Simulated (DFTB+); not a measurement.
**C3H4O2 (SMILES OC#CCO): DFTB1**

Aim: the energy change on altering one bond length of C3H4O2 at DFTB1, from 2 runs. 

Program for the calculation: DFTB+ 25.1.

6 further runs of the same task are left out: 6 set aside as unsound or not needed.

### 1 The system as given

C3H4O2: 9 atoms, total charge 0, spin state singlet. SMILES: `OC#CCO`. Geometry: relaxed at PBE0-D4/def2-TZVP. This is one conformer, not always the lowest.

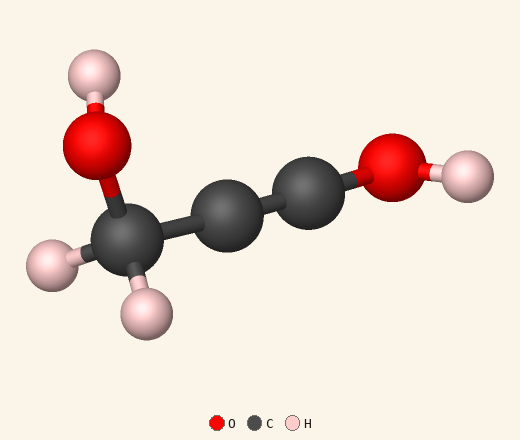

Viewed from a chosen angle; oxygen red, carbon dark grey, hydrogen pink.

### 2 Energy and gradient at DFTB1

Input file start.gen:

```
9 C
O C H
   1  1      1.380700      2.217400     -0.850100
   2  2      0.833700      1.125300     -0.397500
   3  2      0.340300      0.089800     -0.043000
   4  2     -0.291600     -1.159000      0.359700
   5  1     -1.703500     -1.099200      0.411300
   6  3      1.459700      2.867600     -0.142100
   7  3      0.033500     -1.435800      1.365700
   8  3      0.043400     -1.958300     -0.316000
   9  3     -2.007700     -0.693900     -0.405200
```

Input file dftb_in.hsd:

```
# DFTB1 energy and gradient
Geometry = GenFormat {
  <<< "start.gen"
}
Hamiltonian = DFTB {
  SCC = No
  SlaterKosterFiles = Type2FileNames {
    Prefix = "slakos/"
    Separator = ""
    Suffix = ".spl"
    LowerCaseTypeName = Yes
  }
  MaxAngularMomentum = {
    O = "p"
    C = "p"
    H = "s"
  }
  Filling = Fermi {
    Temperature [Kelvin] = 300
  }
}
Analysis = {
  PrintForces = Yes
}
Options = {
  WriteResultsTag = Yes
}
ParserOptions = {
  ParserVersion = 14
}
```

Started as:

```sh
$ dftb+ > run.log
```

Output:

```text
|  DFTB+ development version (commit: a23bfb2)

Reading input file 'dftb_in.hsd'
Parser version: 14

--------------------------------------------------------------------------------
Reading SK-files:
./slakos/oo.spl
./slakos/oc.spl
./slakos/oh.spl
./slakos/cc.spl
./slakos/ch.spl
./slakos/hh.spl
Done.

Processed input in HSD format written to 'dftb_pin.hsd'

Starting initialization...
--------------------------------------------------------------------------------
OpenMP threads:              1
Chosen random seed:          194435834
Current stacksize:           unlimited
Mode:                        Static calculation
Self consistent charges:     No
Spin polarisation:           No
Nr. of up electrons:            14.000000
Nr. of down electrons:          14.000000
Periodic boundaries:         No
Electronic solver:           Relatively robust
Electronic temperature:              0.950045E-03 H      0.258520E-01 eV
Included shells:             O:  s, p
                             C:  s, p
                             H:  s
Extra options:
                             Mulliken analysis
                             Force calculation
Force type                   original

--------------------------------------------------------------------------------

***  Geometry step: 0

Total Energy:                      -13.2493655394 H         -360.5336 eV
Extrapolated to 0K:                -13.2493655394 H         -360.5336 eV
Total Mermin free energy:          -13.2493655394 H         -360.5336 eV
Force related energy:              -13.2493655394 H         -360.5336 eV

--------------------------------------------------------------------------------
--------------------------------------------------------------------------------
--------------------------------------------------------------------------------
Missing                                +       0.00 (100.0%)       0.00 (100.0%)
Total                                  =       0.00 (100.0%)       0.00 (100.0%)
--------------------------------------------------------------------------------
```

detailed.out:

```text
Fermi distribution function

 Total charge:    -0.00000000

 Atomic gross charges (e)
 Atom           Charge
    1      -0.37181604
    2       0.23988817
    3      -0.42069434
    4       0.27527214
    5      -0.64247463
    6       0.40057131
    7       0.06574942
    8       0.06256328
    9       0.39094068

Nr. of electrons (up):     28.00000000
Atom populations (up)
 Atom       Population
    1       6.37181604
    2       3.76011183
    3       4.42069434
    4       3.72472786
    5       6.64247463
    6       0.59942869
    7       0.93425058
    8       0.93743672
    9       0.60905932

l-shell populations (up)
 Atom Sh.   l       Population
    1   1   0       1.70724024
    1   2   1       4.66457579
    2   1   0       1.07642921
    2   2   1       2.68368262
    3   1   0       1.21692110
    3   2   1       3.20377324
    4   1   0       1.13790235
    4   2   1       2.58682551
    5   1   0       1.75850953
    5   2   1       4.88396510
    6   1   0       0.59942869
    7   1   0       0.93425058
    8   1   0       0.93743672
    9   1   0       0.60905932

Orbital populations (up)
 Atom Sh.   l   m       Population  Label
    1   1   0   0       1.70724024  s
    1   2   1  -1       1.26427224  p_y
    1   2   1   0       1.63459258  p_z
    1   2   1   1       1.76571097  p_x
    2   1   0   0       1.07642921  s
    2   2   1  -1       0.82199496  p_y
    2   2   1   0       0.94948396  p_z
    2   2   1   1       0.91220369  p_x
    3   1   0   0       1.21692110  s
    3   2   1  -1       0.95786502  p_y
    3   2   1   0       1.10414613  p_z
    3   2   1   1       1.14176209  p_x
    4   1   0   0       1.13790235  s
    4   2   1  -1       0.89748667  p_y
    4   2   1   0       0.97484724  p_z
    4   2   1   1       0.71449160  p_x
    5   1   0   0       1.75850953  s
    5   2   1  -1       1.89187125  p_y
    5   2   1   0       1.64916248  p_z
    5   2   1   1       1.34293138  p_x
    6   1   0   0       0.59942869  s
    7   1   0   0       0.93425058  s
    8   1   0   0       0.93743672  s
    9   1   0   0       0.60905932  s

Fermi level:                        -0.1137920275 H           -3.0964 eV
Band energy:                       -13.7195198583 H         -373.3271 eV
TS:                                  0.0000000000 H            0.0000 eV
Band free energy (E-TS):           -13.7195198583 H         -373.3271 eV
Extrapolated E(0K):                -13.7195198583 H         -373.3271 eV
Output electrons (q):     28.0000000000

Energy H0:                         -13.7195198583 H         -373.3271 eV
Total Electronic energy:           -13.7195198583 H         -373.3271 eV
Repulsive energy:                    0.4701543188 H           12.7935 eV
Total energy:                      -13.2493655394 H         -360.5336 eV
Extrapolated to 0:                 -13.2493655394 H         -360.5336 eV
Total Mermin free energy:          -13.2493655394 H         -360.5336 eV
Force related energy:              -13.2493655394 H         -360.5336 eV

Non-constrained calculation

Non-SCC calculation

Total Forces
    1      0.004730166730     -0.001905802421     -0.019482609690
    2      0.005215987371      0.012950526121     -0.003918751094
    3     -0.011609084884     -0.008358519735      0.003025620605
    4      0.028392040405     -0.015885903615      0.009136053654
    5     -0.021656067123     -0.003829002556      0.018335318145
    6      0.002739378865      0.015989417621      0.014809894477
    7      0.005607202194     -0.002939004175      0.009591088461
    8     -0.000947913902     -0.007411384345     -0.006731959485
    9     -0.012471709655      0.011389673104     -0.024764655073

Maximal derivative component:        0.283920E-01 au

Dipole moment:    0.68482241    0.86049522   -0.13554186 au
Dipole moment:    1.74064509    2.18716086   -0.34451306 Debye
```

It took 0.06 s on 1 thread of Intel Xeon Platinum 8488C (Sapphire Rapids), shared host.

### 3 The distorted shape at the same level

Edit dftb_in.hsd of step 2 so:

```diff
@@ -1,4 +1,16 @@
-# DFTB1 energy and gradient
-Geometry = GenFormat {
-  <<< "start.gen"
+Geometry = {
+  TypeNames = {
+    "O" "C" "H"
+  }
+  TypesAndCoordinates [Angstrom] = {
+    1 1.454727 2.372761 -0.903287
+    2 0.907727 1.280661 -0.450687
+    2 0.340300 0.089800 -0.043000
+    2 -0.291600 -1.159000 0.359700
+    1 -1.703500 -1.099200 0.411300
+    3 1.533727 3.022961 -0.195287
+    3 0.033500 -1.435800 1.365700
+    3 0.043400 -1.958300 -0.316000
+    3 -2.007700 -0.693900 -0.405200
+  }
 }
```

Started as:

```sh
$ dftb+ > run.log
```

Output:

```text
|  DFTB+ development version (commit: a23bfb2)

Reading input file 'dftb_in.hsd'
Parser version: 14

--------------------------------------------------------------------------------
Reading SK-files:
./slakos/oo.spl
./slakos/oc.spl
./slakos/oh.spl
./slakos/cc.spl
./slakos/ch.spl
./slakos/hh.spl
Done.

Processed input in HSD format written to 'dftb_pin.hsd'

Starting initialization...
--------------------------------------------------------------------------------
OpenMP threads:              1
Chosen random seed:          194435906
Current stacksize:           unlimited
Mode:                        Static calculation
Self consistent charges:     No
Spin polarisation:           No
Nr. of up electrons:            14.000000
Nr. of down electrons:          14.000000
Periodic boundaries:         No
Electronic solver:           Relatively robust
Electronic temperature:              0.950045E-03 H      0.258520E-01 eV
Included shells:             O:  s, p
                             C:  s, p
                             H:  s
Extra options:
                             Mulliken analysis
                             Force calculation
Force type                   original

--------------------------------------------------------------------------------

***  Geometry step: 0

Total Energy:                      -13.2078057846 H         -359.4027 eV
Extrapolated to 0K:                -13.2078057846 H         -359.4027 eV
Total Mermin free energy:          -13.2078057846 H         -359.4027 eV
Force related energy:              -13.2078057846 H         -359.4027 eV

--------------------------------------------------------------------------------
--------------------------------------------------------------------------------
--------------------------------------------------------------------------------
Missing                                +       0.00 (100.0%)       0.00 (100.0%)
Total                                  =       0.00 (100.0%)       0.00 (100.0%)
--------------------------------------------------------------------------------
```

detailed.out:

```text
Fermi distribution function

 Total charge:    -0.00000000

 Atomic gross charges (e)
 Atom           Charge
    1      -0.28321547
    2       0.28953758
    3      -0.58814674
    4       0.29747282
    5      -0.64363612
    6       0.40551507
    7       0.06664988
    8       0.06471228
    9       0.39111070

Nr. of electrons (up):     28.00000000
Atom populations (up)
 Atom       Population
    1       6.28321547
    2       3.71046242
    3       4.58814674
    4       3.70252718
    5       6.64363612
    6       0.59448493
    7       0.93335012
    8       0.93528772
    9       0.60888930

l-shell populations (up)
 Atom Sh.   l       Population
    1   1   0       1.70745135
    1   2   1       4.57576412
    2   1   0       1.12390981
    2   2   1       2.58655260
    3   1   0       1.27196608
    3   2   1       3.31618066
    4   1   0       1.13673277
    4   2   1       2.56579441
    5   1   0       1.75889306
    5   2   1       4.88474306
    6   1   0       0.59448493
    7   1   0       0.93335012
    8   1   0       0.93528772
    9   1   0       0.60888930

Orbital populations (up)
 Atom Sh.   l   m       Population  Label
    1   1   0   0       1.70745135  s
    1   2   1  -1       1.24924834  p_y
    1   2   1   0       1.61116518  p_z
    1   2   1   1       1.71535059  p_x
    2   1   0   0       1.12390981  s
    2   2   1  -1       0.79740866  p_y
    2   2   1   0       0.92324585  p_z
    2   2   1   1       0.86589810  p_x
    3   1   0   0       1.27196608  s
    3   2   1  -1       0.94091449  p_y
    3   2   1   0       1.15336858  p_z
    3   2   1   1       1.22189759  p_x
    4   1   0   0       1.13673277  s
    4   2   1  -1       0.88267305  p_y
    4   2   1   0       0.97002599  p_z
    4   2   1   1       0.71309537  p_x
    5   1   0   0       1.75889306  s
    5   2   1  -1       1.89064200  p_y
    5   2   1   0       1.64914882  p_z
    5   2   1   1       1.34495225  p_x
    6   1   0   0       0.59448493  s
    7   1   0   0       0.93335012  s
    8   1   0   0       0.93528772  s
    9   1   0   0       0.60888930  s

Fermi level:                        -0.1379846283 H           -3.7548 eV
Band energy:                       -13.5472511312 H         -368.6395 eV
TS:                                  0.0000000000 H            0.0000 eV
Band free energy (E-TS):           -13.5472511312 H         -368.6395 eV
Extrapolated E(0K):                -13.5472511312 H         -368.6395 eV
Output electrons (q):     28.0000000000

Energy H0:                         -13.5472511312 H         -368.6395 eV
Total Electronic energy:           -13.5472511312 H         -368.6395 eV
Repulsive energy:                    0.3394453466 H            9.2368 eV
Total energy:                      -13.2078057846 H         -359.4027 eV
Extrapolated to 0:                 -13.2078057846 H         -359.4027 eV
Total Mermin free energy:          -13.2078057846 H         -359.4027 eV
Force related energy:              -13.2078057846 H         -359.4027 eV

Non-constrained calculation

Non-SCC calculation

Total Forces
    1     -0.006444384642     -0.025734183147     -0.011045337571
    2     -0.093731877645     -0.190628087722      0.065051062841
    3      0.100525588554      0.219365284796     -0.075268644058
    4      0.027765652615     -0.014544505899      0.008411694481
    5     -0.023499713503     -0.004589615653      0.018686556743
    6      0.003231958040      0.017291393876      0.015328337517
    7      0.005569800768     -0.003807567442      0.010884400659
    8     -0.000892971215     -0.008655281295     -0.007265261547
    9     -0.012524052971      0.011302562487     -0.024782809064

Maximal derivative component:        0.219365E+00 au

Dipole moment:    0.94887370    1.39979128   -0.32918544 au
Dipole moment:    2.41179657    3.55791484   -0.83670600 Debye
```

Run time: 0.04 s. Hardware: 1 thread of Intel Xeon Platinum 8488C (Sapphire Rapids), shared host.

### 4 Summary of results

Level: DFTB1.

| quantity | value |
| --- | --- |
| first shape: total energy | -13.24937 Eh |
| first shape: dipole moment | 2.82 D |
| first shape: HOMO energy | -6.92 eV |
| first shape: LUMO energy | 0.73 eV |
| first shape: HOMO–LUMO gap | 7.65 eV |
| first shape: largest force on an atom | 1.738 eV/Å |
| distorted shape: total energy | -13.20781 Eh |
| distorted shape: dipole moment | 4.38 D |
| distorted shape: HOMO energy | -6.31 eV |
| distorted shape: LUMO energy | -1.20 eV |
| distorted shape: HOMO–LUMO gap | 5.10 eV |
| distorted shape: largest force on an atom | 12.998 eV/Å |
| energy change with the C2–C3 bond stretched from 1.201 to 1.381 Å | 1.131 eV |

What this shows: With the C2–C3 bond stretched from 1.201 to 1.381 Å the energy rises by 1.13 eV (26 kcal/mol). The first shape isn't relaxed at this level, so the change isn't measured from a minimum. The largest force (first shape) is 1.74 eV/Å: the shape isn't a stationary point for this species at this level. The dipole (first shape) comes from point charges on the atoms alone, without atomic dipoles, so it is partial. Mulliken charges (first shape) run from -0.64 on O5 to +0.40 on H6. The dipole (distorted shape) comes from point charges on the atoms alone, without atomic dipoles, so it is partial. Mulliken charges (distorted shape) run from -0.64 on O5 to +0.41 on H6.
